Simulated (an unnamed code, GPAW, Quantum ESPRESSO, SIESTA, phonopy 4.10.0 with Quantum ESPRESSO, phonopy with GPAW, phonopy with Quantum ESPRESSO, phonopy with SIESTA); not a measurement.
# K3W (Fm-3m): frozen phonons in the unit cell

Aim: the zone-centre modes of K3W (Fm-3m) from the forces on displaced atoms, in more than one program.

Program: Quantum ESPRESSO 7.5. Level of theory: DFT LDA, scalar-relativistic, plane waves, JTH PAW pseudopotentials (first level). Results are calculated unless marked as measured.

The structure was built from a prototype and need not be the compound's stable phase.

### 1. Starting point

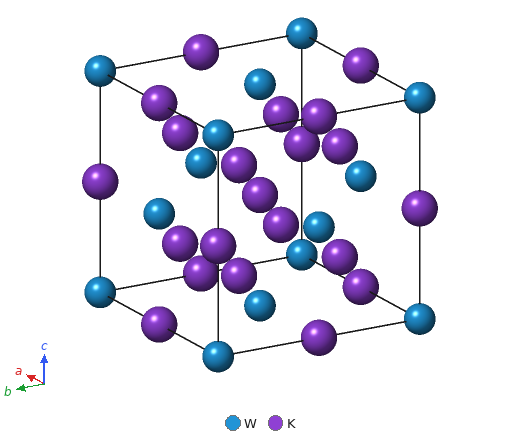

The starting structure, seen from a free direction (tungsten blue, potassium purple). This picture shows the conventional cell, with its axes. Some periodic images of atoms are drawn too.

Coordinates:

```cif
data_structure
_symmetry_space_group_name_H-M 'P 1'
_symmetry_Int_Tables_number 1
_cell_length_a 6.8019
_cell_length_b 6.8019
_cell_length_c 6.8019
_cell_angle_alpha 60.000
_cell_angle_beta 60.000
_cell_angle_gamma 60.000
_cell_volume 222.53
loop_
_atom_site_label
_atom_site_type_symbol
_atom_site_fract_x
_atom_site_fract_y
_atom_site_fract_z
_atom_site_occupancy
W1 W 0.00000 0.00000 0.00000 1
K2 K 0.50000 0.50000 0.50000 1
K3 K 0.75000 0.75000 0.75000 1
K4 K 0.25000 0.25000 0.25000 1
```

### 2. A first look

A cheap run with smearing and empty bands tells whether the crystal has a gap, which sets the smearing width and the k meshes later on.

This step: DFT LDA, scalar-relativistic, plane waves, PAW; PAW set soft_1 (unnamed code).

File input.yaml:

```yaml
crystal:
  lattice:
    - [-4.8097026, 0.0, 4.8097026]
    - [0.0, 4.8097026, 4.8097026]
    - [-4.8097026, 4.8097026, 0.0]
  atoms:
    - { symbol: W, position: [0.0, 0.0, 0.0] }
    - { symbol: K, position: [0.5, 0.5, 0.5] }
    - { symbol: K, position: [0.75, 0.75, 0.75] }
    - { symbol: K, position: [0.25, 0.25, 0.25] }
kpoints:
  mp_grid: { grid: [4, 4, 4] }
hamiltonian:
  xc: lda
  pseudopotentials: { kind: paw, paw: { folder: soft_1 }, xc_functional: pbe }
scf:
  occupations: { method: gaussian, width: 0.1 }
output:
  forces: true
  stress: true
  eigenvalues: true
```

Launch:

```console
$ dft run input.yaml --threads 4 --pin off --max-ram 9216MiB --backend cpu --events-out ev --progress --plain --runs-dir out
```

Numbers of over 12 decimals in the logs are rounded to 6 here.

The log of the run:

```text
Engine: dft, aarch64-unknown-linux-gnu
Pseudopotentials: kind: paw
Pseudopotential: W, paw, valence charge 14, recommended cutoff 420 eV (normal), soft_1/W.paw
Pseudopotential: K, paw, valence charge 9, recommended cutoff 420 eV (normal), soft_1/K.paw
Functional definition: SPW92
  exchange = slater_x
  correlation = pw_c
Crystal: 4 atoms, lattice volume = 222.528 Å³
Basis set: ecut = 420 eV, 4285 PW (Γ)
Bands: 25, of which v1, the nominal top of the filled ones, is band 21 counted from 1 (20 counted from 0)
Symmetry: 48 space group operations
Space group: Fm-3m (ITA 225), of the structure as read, at distance tolerance 6.1e-5 Å
k-points: 8 of 64
Non-local potential: W, projectors of the file, l = 0: 3, l = 1: 2, l = 2: 2, l = 3: 1
Non-local potential: K, projectors of the file, l = 0: 3, l = 1: 2, l = 2: 2
PAW form: soft (Blöchl's): semilocal exchange-correlation on the pseudo side does not see the compensation charge
[...]
E_smearing   = -0.123785  (= −TS)
  E_closure    = -0.000000  (closes the sum)
  Σ components = -14610.487546   (vs F -14610.487546, Δ=0.00e0)
--- Forces (eV/Å), atoms counted from 1 ---
  atom   1  W      0.00000000     0.00000000     0.00000000
  atom   2  K     -0.00000000    -0.00000000    -0.00000000
  atom   3  K     -0.00000000     0.00000000     0.00000000
  atom   4  K      0.00000000    -0.00000000    -0.00000000
  max |Σ_I F_I| component: 2.31e-18 eV/Å
--- Stress (GPa, compression-positive) ---
       -2.653602      -0.000000      -0.000000
       -0.000000      -2.653602      -0.000000
       -0.000000      -0.000000      -2.653602
  P = ⅓ Tr σ = -2.6536 GPa (-26.536 kbar)
--- Band table (eV; the first three rows and the last of 8) ---
  k-point 0: bands = [... 17 lower, 2.5609, 2.5609, 2.5609, 2.5683, 2.5683, 4.2934, 4.2966, 4.2966]
  k-point 1: bands = [... 17 lower, 2.4802, 2.5568, 2.5568, 2.6261, 2.6261, 2.8475, 4.2047, 4.2047]
  k-point 2: bands = [... 17 lower, 1.9403, 2.5203, 2.5484, 2.5484, 2.6979, 2.6979, 4.0895, 4.0895]
  k-point 7: bands = [... 17 lower, 2.2344, 2.3125, 2.3125, 2.6626, 2.7126, 3.0998, 3.0998, 3.4459]
[key lines of the parts left out:]
SCF converged after 12 iterations
Free energy (F): -14610.487546 eV
Fermi energy:    2.611254 eV
```

The job ended after 1 s (4 threads of Arm Neoverse V1, shared host; peak memory 0.45 GiB).

Worked out from the results:

```yaml
pressure: -2.654 GPa
volume_per_atom: 55.63 Å³
gap_on_the_k_mesh: 0 eV
```

No gap opens on this mesh, so smearing is kept; the start stands at -2.7 GPa.

### 3. The level's own cell, Quantum ESPRESSO LDA

A level has its own equilibrium cell, which is sought here; levels that aren't relaxed below take the first one's cell. Plane waves with JTH PAW potentials: the basis doesn't move with the atoms and converges with the cutoff.

This step: DFT LDA, scalar-relativistic, plane waves, JTH PAW pseudopotentials (Quantum ESPRESSO 7.5).

File relax.py:

```python
import os
import numpy as np
from ase.io import read, write
from ase.calculators.espresso import Espresso, EspressoProfile
from ase.constraints import FixSymmetry
from ase.optimize import BFGS
from ase.filters import FrechetCellFilter

def calculator(label):
    return Espresso(profile=EspressoProfile(command='mpirun -n 4 pw.x -nk 4', pseudo_dir=os.path.abspath('pseudo')), directory=label,
                    pseudopotentials={'W': 'W.upf', 'K': 'K.upf'}, kpts=(8, 8, 8),
                    input_data=dict(ecutwfc=54.0, ecutrho=270.0, occupations='smearing', smearing='fd', degauss=0.00735, conv_thr=1e-10,
                                    mixing_beta=0.7, electron_maxstep=200, tprnfor=True, tstress=True, disk_io='none'))

atoms = read('POSCAR')
atoms.set_constraint(FixSymmetry(atoms, symprec=1e-3))
atoms.calc = calculator('relax')
opt = BFGS(FrechetCellFilter(atoms), trajectory='relax.traj')
if not opt.run(fmax=0.002, steps=80):
    raise RuntimeError('relaxation not converged')
print('cell', atoms.cell.cellpar().round(4), 'volume per atom', round(atoms.get_volume() / len(atoms), 4))
```

File POSCAR:

```
W  K 
 1.0000000000000000
    -4.8097025999999996    0.0000000000000000    4.8097025999999996
     0.0000000000000000    4.8097025999999996    4.8097025999999996
    -4.8097025999999996    4.8097025999999996    0.0000000000000000
 W   K  
   1   3
Direct
 -0.0000000000000000  0.0000000000000000 -0.0000000000000000
  0.5000000000000001  0.5000000000000001  0.4999999999999999
  0.7500000000000000  0.7500000000000000  0.7500000000000000
  0.2500000000000001  0.2500000000000001  0.2499999999999999
```

Launch:

```console
$ python relax.py
```

The log of the run:

```text
[clock times left out]
Step          Energy          fmax
BFGS:    0   -14564.853593        0.869159
BFGS:    1   -14564.885727        0.860546
BFGS:    2   -14565.352602        0.686277
BFGS:    3   -14565.689136        0.424043
BFGS:    4   -14565.839533        0.064438
BFGS:    5   -14565.842186        0.011214
BFGS:    6   -14565.842307        0.000568
cell [ 5.792  5.792  5.792 60.    60.    60.   ] volume per atom 34.3483
```

Relaxation path:

```
step  energy less that of the first step (eV)  volume (Å³)
   1                                   0.0000       222.53
   2                                  -0.0321       220.47
   3                                  -0.4990       189.76
   4                                  -0.8355       163.32
   5                                  -0.9859       140.57
   6                                  -0.9886       136.85
   7                                  -0.9887       137.39
```

| cell as run | before | after | change |
| --- | --- | --- | --- |
| a (Å) | 6.802 | 5.792 | -14.8 % |
| b (Å) | 6.802 | 5.792 | -14.8 % |
| c (Å) | 6.802 | 5.792 | -14.8 % |
| volume (Å³/atom) | 55.63 | 34.35 | -38.3 % |

Final coordinates:

```cif
data_structure
_symmetry_space_group_name_H-M 'P 1'
_symmetry_Int_Tables_number 1
_cell_length_a 5.7920
_cell_length_b 5.7920
_cell_length_c 5.7920
_cell_angle_alpha 60.000
_cell_angle_beta 60.000
_cell_angle_gamma 60.000
_cell_volume 137.39
loop_
_atom_site_label
_atom_site_type_symbol
_atom_site_fract_x
_atom_site_fract_y
_atom_site_fract_z
_atom_site_occupancy
W1 W 0.00000 0.00000 0.00000 1
K2 K 0.50000 0.50000 0.50000 1
K3 K 0.75000 0.75000 0.75000 1
K4 K 0.25000 0.25000 0.25000 1
```

Worked out from the results:

* volume per atom: 34.35 Å³

The cutoff is raised for this step, since the stress converges more slowly than the forces and a low one would shrink the cell.

### 4. Forces on displaced atoms, Quantum ESPRESSO LDA (own cell)

At the zone centre all cells move alike, so single atoms of the unit cell are moved, by 0.01 Å along the few directions that symmetry leaves unlike.

File forces.py:

```python
import os
import numpy as np
from ase.io import read, write
from ase.calculators.espresso import Espresso, EspressoProfile
from glob import glob

def calculator(label):
    return Espresso(profile=EspressoProfile(command='mpirun -n 4 pw.x -nk 4', pseudo_dir=os.path.abspath('pseudo')), directory=label,
                    pseudopotentials={'W': 'W.upf', 'K': 'K.upf'}, kpts=(8, 8, 8),
                    input_data=dict(ecutwfc=40.0, ecutrho=200.0, occupations='smearing', smearing='fd', degauss=0.00735, conv_thr=1e-10,
                                    mixing_beta=0.7, electron_maxstep=200, tprnfor=True, tstress=False, disk_io='none'))

forces = []
for name in sorted(glob('POSCAR-*')):
    atoms = read(name, format='vasp')
    atoms.calc = calculator(name.replace('POSCAR', 'disp'))
    forces.append(atoms.get_forces())
    print(name, 'energy', round(atoms.get_potential_energy(), 6), 'eV  largest force', round(float(abs(forces[-1]).max()), 5), 'eV/A', flush=True)
np.save('forces.npy', np.array(forces))
```

File POSCAR:

```
W  K 
 1.0000000000000000
    -4.0955443000000002    0.0000000000000000    4.0955443000000038
     0.0000000000000000    4.0955442999999994    4.0955442999999985
    -4.0955443000000002    4.0955443000000038    0.0000000000000000
 W   K  
   1   3
Direct
  0.0000000000000000  0.0000000000000000 -0.0000000000000000
  0.5000000000000000  0.5000000000000000  0.5000000000000001
  0.7500000000000001  0.7500000000000000  0.7500000000000000
  0.2500000000000000  0.2500000000000000  0.2500000000000001
```

File displace.py:

```python
import phonopy
from phonopy.interface.calculator import read_crystal_structure, write_supercells_with_displacements

cell, info = read_crystal_structure('POSCAR', interface_mode='vasp')
ph = phonopy.Phonopy(cell, supercell_matrix=[1, 1, 1], primitive_matrix='P')
ph.generate_displacements(distance=0.01)
write_supercells_with_displacements('vasp', ph.supercell, ph.supercells_with_displacements)
ph.save('phonopy_disp.yaml')
print(len(ph.supercells_with_displacements), 'displaced supercells of', len(ph.supercell), 'atoms')
```

Launch:

```console
$ python displace.py
$ python forces.py
```

The log of the run:

```text
POSCAR-001 energy -14565.814238 eV  largest force 0.00979 eV/A
POSCAR-002 energy -14565.814254 eV  largest force 0.00758 eV/A
POSCAR-003 energy -14565.814232 eV  largest force 0.01064 eV/A
```

The largest force components lie between 0.0076 and 0.011 eV/Å. The forces are taken at 40 Ry, well under the cutoff of the relaxation, so they carry a larger basis error.

### 5. Force constants by phonopy, Quantum ESPRESSO LDA (own cell)

Forces over shifts give the constants, symmetry fills in the rest, and the drift of the forces is removed so that the acoustic modes vanish at Γ.

File phonons.py:

```python
import numpy as np
import phonopy

ph = phonopy.load('phonopy_disp.yaml', produce_fc=False, is_nac=False)
f = np.load('forces.npy')
ph.forces = f - f.mean(axis=1, keepdims=True)
ph.produce_force_constants()
ph.symmetrize_force_constants()
ph.run_qpoints([[0, 0, 0]])
print('THz', np.round(ph.qpoints.frequencies[0], 3))
ph.set_irreps([0, 0, 0], degeneracy_tolerance=0.05)
ph.show_irreps()
```

Launch:

```console
$ python phonons.py
```

The log of the run:

```text
THz [-0.    -0.     0.     1.96   1.96   1.96   3.341  3.341  3.341  3.514
  3.514  3.514]

-------------------------------
  Irreducible representations
-------------------------------
q-point: [0. 0. 0.]
Point group: m-3m
Point group at q-point: m-3m

Original rotation matrices:

     1         2         3         4         5         6
 --------  --------  --------  --------  --------  --------
  1  0  0  -1  0  0   1  1  1  -1 -1 -1   0  1  0   0 -1  0
  0  1  0   0 -1  0   0  0 -1   0  0  1   1  0  0  -1  0  0
  0  0  1   0  0 -1  -1  0  0   1  0  0  -1 -1 -1   1  1  1

     7         8         9        10        11        12
 --------  --------  --------  --------  --------  --------
  0  0 -1   0  0  1   0  0  1   0  0 -1  -1  0  0   1  0  0
  1  1  1  -1 -1 -1  -1 -1 -1   1  1  1   0 -1  0   0  1  0
  0 -1  0   0  1  0   1  0  0  -1  0  0   1  1  1  -1 -1 -1

    13        14        15        16        17        18
 --------  --------  --------  --------  --------  --------
 -1 -1 -1   1  1  1   0 -1  0   0  1  0   0  0  1   0  0 -1
  0  0  1   0  0 -1  -1  0  0   1  0  0   0  1  0   0 -1  0
  0  1  0   0 -1  0   0  0 -1   0  0  1  -1 -1 -1   1  1  1

    19        20        21        22        23        24
 --------  --------  --------  --------  --------  --------
 -1  0  0   1  0  0  -1 -1 -1   1  1  1   0 -1  0   0  1  0
  0  0 -1   0  0  1   1  0  0  -1  0  0   1  1  1  -1 -1 -1
  0 -1  0   0  1  0   0  0  1   0  0 -1  -1  0  0   1  0  0

    25        26        27        28        29        30
 --------  --------  --------  --------  --------  --------
  1  0  0  -1  0  0   1  1  1  -1 -1 -1   0  1  0   0 -1  0
 -1 -1 -1   1  1  1   0 -1  0   0  1  0   0  0  1   0  0 -1
  0  1  0   0 -1  0   0  0 -1   0  0  1   1  0  0  -1  0  0

    31        32        33        34        35        36
 --------  --------  --------  --------  --------  --------
  0  0 -1   0  0  1  -1 -1 -1   1  1  1   0 -1  0   0  1  0
[...]
37        38        39        40        41        42
 --------  --------  --------  --------  --------  --------
[...]
43        44        45        46        47        48
 --------  --------  --------  --------  --------  --------
[...]
Transformation matrix:

-0.500  0.000 -0.500
 0.000  0.500  0.500
 0.500  0.500 -0.000

Rotation matrices after transformation matrix:

     E         i        C4        S4       C4^2       sgh
 --------  --------  --------  --------  --------  --------
[...]
C4        S4       C4^2       sgh       C2        sgd
 --------  --------  --------  --------  --------  --------
[...]
C4^2       sgh       C2        sgd       C3        S6
 --------  --------  --------  --------  --------  --------
[...]
C2        sgd       C3        S6        C4        S4
 --------  --------  --------  --------  --------  --------
[...]
C3        S6        C2        sgd       C3        S6
 --------  --------  --------  --------  --------  --------
[...]
C4        S4        C3        S6        C4        S4
 --------  --------  --------  --------  --------  --------
[...]
0  1  0   0 -1  0   0  0  1   0  0 -1   0  0  1   0  0 -1
  1  0  0  -1  0  0   1  0  0  -1  0  0   0 -1  0   0  1  0

    C3        S6        C2        sgd       C3        S6
 --------  --------  --------  --------  --------  --------
  0 -1  0   0  1  0  -1  0  0   1  0  0   0 -1  0   0  1  0
  0  0  1   0  0 -1   0  0  1   0  0 -1   0  0 -1   0  0  1
 -1  0  0   1  0  0   0  1  0   0 -1  0   1  0  0  -1  0  0

    C2        sgd       C3        S6        C4        S4
 --------  --------  --------  --------  --------  --------
 -1  0  0   1  0  0   0  1  0   0 -1  0   1  0  0  -1  0  0
  0  0 -1   0  0  1   0  0 -1   0  0  1   0  0 -1   0  0  1
  0 -1  0   0  1  0  -1  0  0   1  0  0   0  1  0   0 -1  0

Character table:

  1 (  -0.000): T1u
    ( 3,   0.0) ( 3, 180.0) ( 1,   0.0) ( 1, 180.0) ( 1, 180.0) ( 1,   0.0)
    ( 1,   0.0) ( 1, 180.0) ( 1, 180.0) ( 1,   0.0) ( 1, 180.0) ( 1,   0.0)
    ( 1, 180.0) ( 1,   0.0) ( 1, 180.0) ( 1,   0.0) ( 0,   0.0) ( 0,   0.0)
    ( 1, 180.0) ( 1,   0.0) ( 0,   0.0) ( 0,   0.0) ( 1,   0.0) ( 1, 180.0)
    ( 0,   0.0) ( 0,   0.0) ( 1, 180.0) ( 1,   0.0) ( 0,   0.0) ( 0,   0.0)
    ( 1,   0.0) ( 1, 180.0) ( 0,   0.0) ( 0,   0.0) ( 1,   0.0) ( 1, 180.0)
    ( 0,   0.0) ( 0,   0.0) ( 1, 180.0) ( 1,   0.0) ( 0,   0.0) ( 0,   0.0)
    ( 1, 180.0) ( 1,   0.0) ( 0,   0.0) ( 0,   0.0) ( 1,   0.0) ( 1, 180.0)

  4 (   1.960): T1u
    ( 3,   0.0) ( 3, 180.0) ( 1,   0.0) ( 1, 180.0) ( 1, 180.0) ( 1,   0.0)
    ( 1,   0.0) ( 1, 180.0) ( 1, 180.0) ( 1,   0.0) ( 1, 180.0) ( 1,   0.0)
    ( 1, 180.0) ( 1,   0.0) ( 1, 180.0) ( 1,   0.0) ( 0,   0.0) ( 0,   0.0)
    ( 1, 180.0) ( 1,   0.0) ( 0,   0.0) ( 0,   0.0) ( 1,   0.0) ( 1, 180.0)
    ( 0,   0.0) ( 0,   0.0) ( 1, 180.0) ( 1,   0.0) ( 0,   0.0) ( 0,   0.0)
    ( 1,   0.0) ( 1, 180.0) ( 0,   0.0) ( 0,   0.0) ( 1,   0.0) ( 1, 180.0)
    ( 0,   0.0) ( 0,   0.0) ( 1, 180.0) ( 1,   0.0) ( 0,   0.0) ( 0,   0.0)
    ( 1, 180.0) ( 1,   0.0) ( 0,   0.0) ( 0,   0.0) ( 1,   0.0) ( 1, 180.0)

  7 (   3.341): T2g
[...]
10 (   3.514): T1u
    ( 3,   0.0) ( 3, 180.0) ( 1,   0.0) ( 1, 180.0) ( 1, 180.0) ( 1,   0.0)
    ( 1,   0.0) ( 1, 180.0) ( 1, 180.0) ( 1,   0.0) ( 1, 180.0) ( 1,   0.0)
    ( 1, 180.0) ( 1,   0.0) ( 1, 180.0) ( 1,   0.0) ( 0,   0.0) ( 0,   0.0)
    ( 1, 180.0) ( 1,   0.0) ( 0,   0.0) ( 0,   0.0) ( 1,   0.0) ( 1, 180.0)
    ( 0,   0.0) ( 0,   0.0) ( 1, 180.0) ( 1,   0.0) ( 0,   0.0) ( 0,   0.0)
    ( 1,   0.0) ( 1, 180.0) ( 0,   0.0) ( 0,   0.0) ( 1,   0.0) ( 1, 180.0)
    ( 0,   0.0) ( 0,   0.0) ( 1, 180.0) ( 1,   0.0) ( 0,   0.0) ( 0,   0.0)
    ( 1, 180.0) ( 1,   0.0) ( 0,   0.0) ( 0,   0.0) ( 1,   0.0) ( 1, 180.0)
```

Numbers from this step:

```yaml
highest_optical_zone_centre_mode_no_lo_to_term: 117.2 cm⁻¹
lowest_optical_zone_centre_mode: 65.39 cm⁻¹
```

No LO-TO term; unit eigenvectors of the mass-weighted matrix. Modes at Γ, with each element's share of the kinetic energy:

```
mode  frequency (cm⁻¹)  symmetry  W %  K %
   1               0.0       T1u   61   39
   2               0.0       T1u   61   39
   3               0.0       T1u   61   39
   4              65.4       T1u   35   65
   5              65.4       T1u   35   65
   6              65.4       T1u   35   65
   7             111.5       T2g    0  100
   8             111.5       T2g    0  100
   9             111.5       T2g    0  100
  10             117.2       T1u    4   96
  11             117.2       T1u    4   96
  12             117.2       T1u    4   96
```

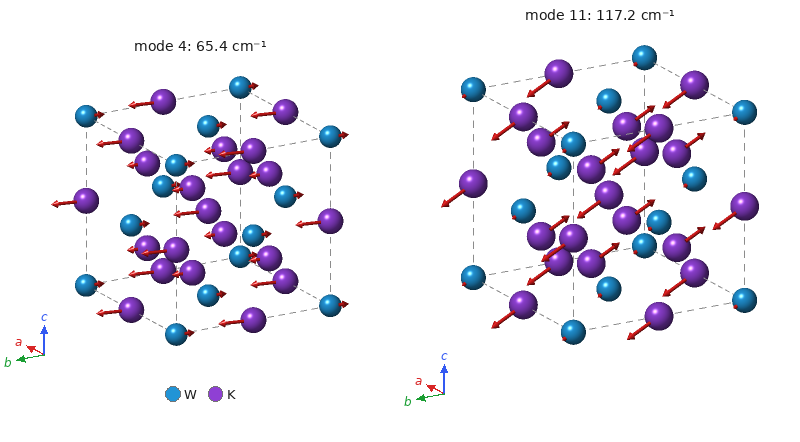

Displacement patterns of modes 4 and 11 at Γ; arrows are exaggerated. Some periodic images of atoms are drawn too.

The lowest optical mode at Γ lies at 65 cm⁻¹.

### 6. Forces on displaced atoms, GPAW LDA

Plane waves don't move with the atoms and converge with the cutoff; the PAW setups add fixed atomic parts.

This step: DFT LDA, scalar-relativistic, plane waves, GPAW PAW setups (GPAW 26.7.0).

File forces.py:

```python
import os
import numpy as np
from ase.io import read, write
from gpaw import GPAW, PW, FermiDirac
from glob import glob
from ase.parallel import parprint, world

def calculator(label):
    return GPAW(mode=PW(500), xc='LDA', kpts={'size': (10, 10, 10), 'gamma': True}, occupations=FermiDirac(0.1),
                convergence={'forces': 1e-4, 'density': 1e-7}, maxiter=200, txt=label + '.txt')

forces = []
for name in sorted(glob('POSCAR-*')):
    atoms = read(name, format='vasp')
    atoms.calc = calculator(name.replace('POSCAR', 'disp'))
    forces.append(atoms.get_forces())
    parprint(name, 'energy', round(atoms.get_potential_energy(), 6), 'eV  largest force', round(float(abs(forces[-1]).max()), 5), 'eV/A', flush=True)
if world.rank == 0:
    np.save('forces.npy', np.array(forces))
```

POSCAR is that of step 4.

displace.py is that of step 4.

Launch:

```console
$ python displace.py
$ mpirun -n 4 gpaw python forces.py
```

The log of the run:

```text
POSCAR-001 energy -8.983791 eV  largest force 0.00973 eV/A
POSCAR-002 energy -8.983805 eV  largest force 0.00753 eV/A
POSCAR-003 energy -8.983785 eV  largest force 0.01059 eV/A
```

Numbers from this step:

```
net force left over, by displaced cell : 0, 0, 0 eV/Å
```

The largest force components lie between 0.0075 and 0.011 eV/Å.

(Part 1 of 2 ends here.)

[Host names and launcher messages were left out of these logs when they were recorded.]

[Logs are printed without paths, hosts, clocks, repeated set-up lines and the standing remarks that a program may print on its own settings, such as how far it seeks lower states.]

[Hosts, paths, dates, database ids (printed as entryN), source tags and the programs' standing remarks are cut or masked in the printed files.]
